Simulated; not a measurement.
# V_C–Si_C in C: formation energy and charge states

A pair of a C vacancy and Si on a C site (V_C–Si_C) in C (Fd3̄m), in a supercell of 128 atoms. The energies are PBEsol results of an electronic-structure code. Formation energies are given with chemical potentials of the pure elements. Each straight piece belongs to one charge state, whose charge is the slope; dots mark the transition levels.

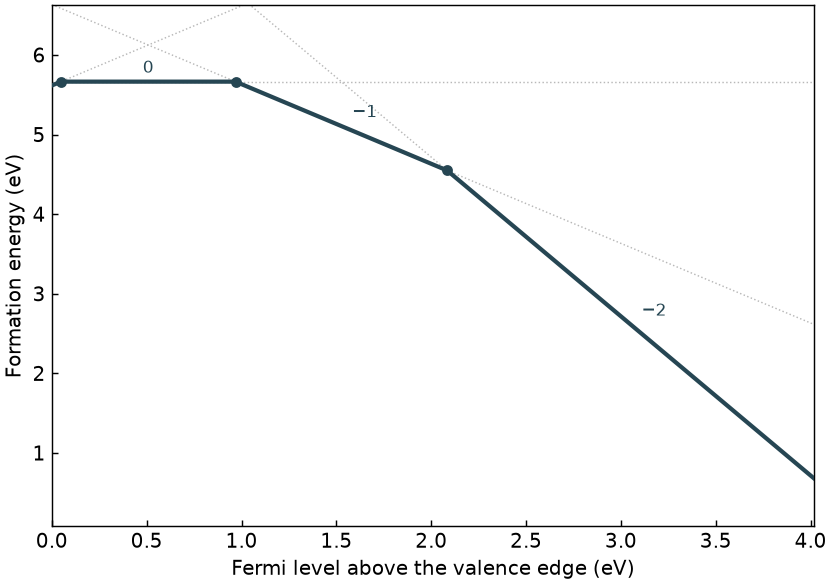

From the valence edge to the conduction edge the lowest charge state goes +1 → 0 → −1 → −2. The transition levels are ε(+1/0) = 0.05 eV, ε(0/−1) = 0.97 eV and ε(−1/−2) = 2.08 eV, counted from the valence edge. ε(+1/0) lies so close to a band edge that a cell of 128 atoms can't tell it from a shallow level.

Charge states from +1 to −2 were run. Charged states carry corrections for the periodic images and the potential's zero, of up to 1.52 eV. PBEsol gives a gap of 4.02 eV, probably less than the measured one, and it can misplace deep levels by an eV or more. Si is taken from the pure element. If one of its compounds is more stable under these conditions, the defect costs more, by the same amount in every charge state.

Values given without a source come from calculations.

Measured cost of this study's runs, whether or not they are used above, all on 4 threads of Arm Neoverse V2, shared host:

| run | level | formula | atoms | charge | k-mesh | cutoff | runs | wall time |
| --- | --- | --- | --- | --- | --- | --- | --- | --- |
| relaxation of atoms | PBEsol | SiC126 | 127 | -2 to 0 | 1×1×1 | 420 eV | 2 | 1.8 to 2.8 min each |
| relaxation of atoms | PBEsol, spin-polarised | SiC126 | 127 | -2 to +1 | 1×1×1 | 420 eV | 4 | 5.1 to 5.8 min each |
| relaxation of atoms and bands | PBEsol | C | 2 | 0 | 4×4×4 | 420 eV | 1 | 0.55 s |
| SCF, from a saved state | PBEsol | SiC126 | 127 | -2 to 0 | 2×2×2 | 420 eV | 6 | 87 s to 1.9 min each |
| SCF and fields at the nuclei, from a saved state | PBEsol, spin-polarised | SiC126 | 127 | -2 to +1 | 2×2×2 | 420 eV | 4 | 4.6 to 5 min each |
| SCF and bands | PBEsol | C | 2 | 0 | 8×8×8 | 420 eV | 1 | 0.55 s |
| place-levels (post-processing) | PBEsol | SiC126 | 127 | 0 | – | – | 1 | 0.87 s |

Each time is that of one step. Some steps read the files of earlier runs, which need not all be listed here.
